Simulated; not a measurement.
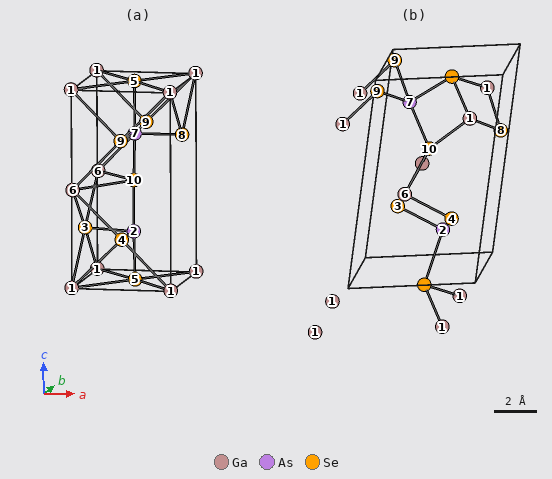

The structure of solid GaAsSe3 (built on the KZnF3-221 type type) before (left) and after (right) a relaxation, at one scale.

Style: ball-and-stick. Shown: the cell of the calculation, slightly off an axis.

Case: shaken.

Level of theory: DFT, PBEsol, plane waves, PAW. (plane-wave cutoff 420 eV; k-point mesh 4 × 4 × 2; occupations fermi dirac; smearing width 0.05 eV; no spin polarisation; cell and atoms relaxed; force threshold 0.01 eV/Å; at most 120 steps)

> Describe what moved and what it gained.

The run was cut off at its time limit before the relaxation converged, so the last structure is only a point on the way. After 53 accepted moves (58 points after the start) the energy has fallen by 646 meV per atom. Largest force component: 0.69 eV/Å at the start, 0.012 eV/Å at the end. The pressure goes from 2.14 to −0.01 GPa. The line search rejected the trial steps at points 29, 44, 47, 55 of the run. The SCF was repeated once at an unchanged geometry on a basis and grid sized afresh for the cell, which shifted the energy by 16.3 meV per atom at most. Se9 moves most relative to the cell: 3.27 Å roughly along [−2 0 1]. By element the largest moves are Se 3.27 Å, Ga 2.79 Å, As 1.82 Å. The drawn cell changes as follows: a 4.973 → 6.438 Å (+29.5 %), b 4.962 → 3.723 Å (−25.0 %), c 9.886 → 10.260 Å (+3.8 %), α 90.8° → 68.7°, β 88.9° → 79.2°, γ 89.6° → 90.0°; the volume changes by −8.0 %. Near-neighbour distances that change, for instance: Ga6–Se9 3.543 → 9.100 Å, Ga1–Se4 3.544 → 8.912 Å, As2–Se9 7.359 → 2.989 Å, Ga1–Se3 3.492 → 7.356 Å. New bonds form: As7–Se10 (5.61 → 2.79 Å), Ga1–Se10 (6.17 → 2.73 Å). Bonds break: As2–Se10 (2.55 → 4.32 Å), As2–Se3 (2.57 → 4.56 Å), As7–Se8 (2.37 → 4.68 Å). Bond angles that change, for instance: Se5–As7–Se10 175.3° → 85.2°, Se9–As7–Se10 89.1° → 174.9°, Se4–As2–Se4 176.6° → 94.1°. The space group (tolerance 0.01 Å) goes from P1 (No. 1) to Pm (No. 6). Cost: 25 min on 2 threads of Arm Neoverse V2, on a shared host, peak memory 0.96 GiB.
